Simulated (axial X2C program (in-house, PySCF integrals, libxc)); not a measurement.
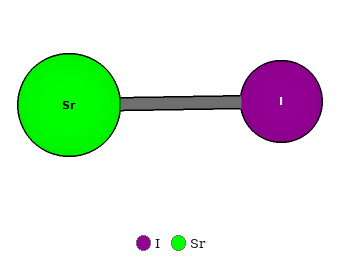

Fig. 1: The molecule at the reference distance of 2.983 Å.

# Relativistic diatomic calculation for ISr

ISr, single determinant with Ω = 1/2. Computed at this level: PBE0, two-component X2C with atomic mean-field Coulomb and Gaunt terms, I dyall-cv3z, Sr dyall-cv3z (cores contracted) (axial X2C program (in-house, PySCF integrals, libxc)).

Input:
```
{"zs": [53, 38], "q": 0, "bas": ["dyall-cv3z", "dyall-cv3z"], "levels": ["PBE0", "HF", "r2SCAN0"], "cc": true, "r0": 3.18, "thr": -1.0, "nmax": 90, "npts": 10, "nst": 2, "ntry": 6}
```

The line is the task of a batch: nuclear charges, charge, bases, the levels to run, a first guess of the distance and further settings. This report covers PBE0 with spin-orbit coupling. The log is that of the reference distance 2.983 Å, started from orbitals converged before.

Launched within a batch (the task file carries these settings):
```bash
python <driver script> task.json out
```

Output:
```
two-component X2C + atomic mean field  PBE0
basis functions 257  fitting functions 1312  grid points 5804
iter        total energy     max residual
   1     -10290.265811803     4.99e-05
   2     -10290.265811805     1.18e-05
converged
one-electron -14857.08486495  Coulomb 4503.66742692  exact exchange -71.05729571  xc functional -217.41081165  nuclear repulsion 357.27888126  atomic mean-field constant -5.65914766
```

The points of the curve:

| R (Å) | E (hartree) | dipole (D; origin at the first atom, positive when the second is positive) | highest filled (eV) | lowest empty (eV) |
| --- | --- | --- | --- | --- |
| 2.804 | −10290.262242 | 4.22 | −4.10 | −2.11 |
| 2.893 | −10290.265112 | 4.63 | −4.19 | −2.18 |
| 2.983 | −10290.265812 | 5.06 | −4.27 | −2.26 |
| 3.087 | −10290.264597 | 5.60 | −4.37 | −2.35 |
| 3.192 | −10290.261838 | 6.15 | −4.46 | −2.45 |

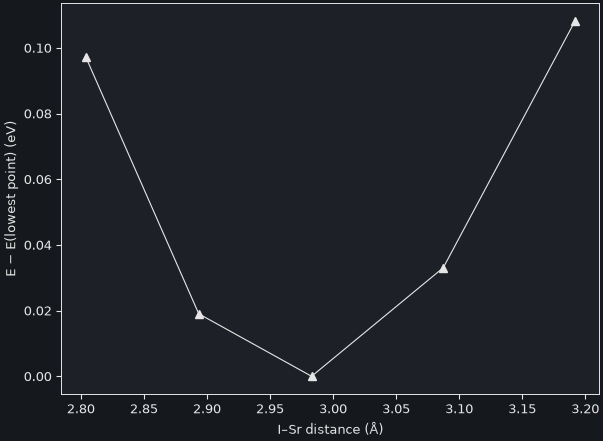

Fig. 2: Energy at 5 bond lengths, for one set of occupations held fixed; the line joins the points. A polynomial of degree 3 through 5 points gives rₑ = 2.972 Å, ωₑ = 172.6 cm⁻¹ and Bₑ = 0.03674 cm⁻¹. The minimum lies 3.03 eV below I + Sr, each computed as one determinant at the same level.

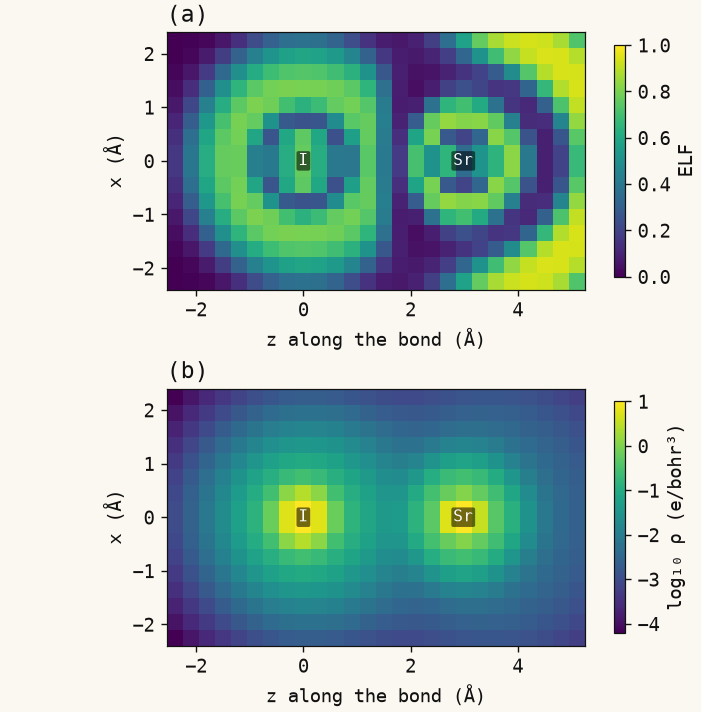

Fig. 3: (a) electron localisation function; (b) electron density on a logarithmic scale, in a plane that holds the axis, at 2.98 Å, on points 0.3 Å apart (one half computed, the other mirrored); the structure near the nuclei is finer than these points.

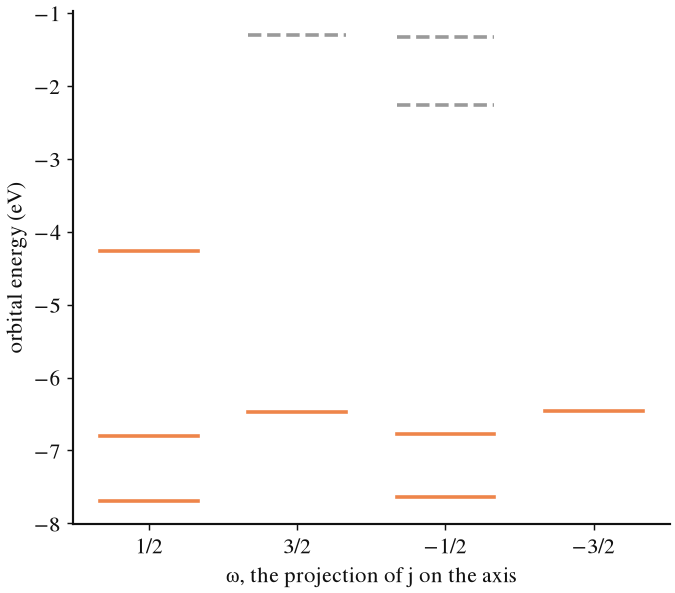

Fig. 4: Orbital energies near the frontier at 2.98 Å, filled (solid) and empty (dashed). The highest filled spinor (1/2; 75 % Sr s, 16 % Sr p) lies at −4.27 eV, the lowest empty one (−1/2; 81 % Sr s, 10 % Sr p) at −2.26 eV.

Key numbers:

- outcome: converged
- bond length rₑ: 2.972 Å
- ωₑ: 172.6 cm⁻¹
- energy at the minimum: −10290.26582 hartree
- depth below the fragments: 3.03 eV
- hardware: 1 thread of Intel Xeon @ 2.80GHz (Skylake/Cascade Lake), 24 GiB of memory available, shared host
- wall time: 13 s
- peak memory: 0.71 GiB

Notes:

To bear in mind: 5 of the 10 points asked for were kept.
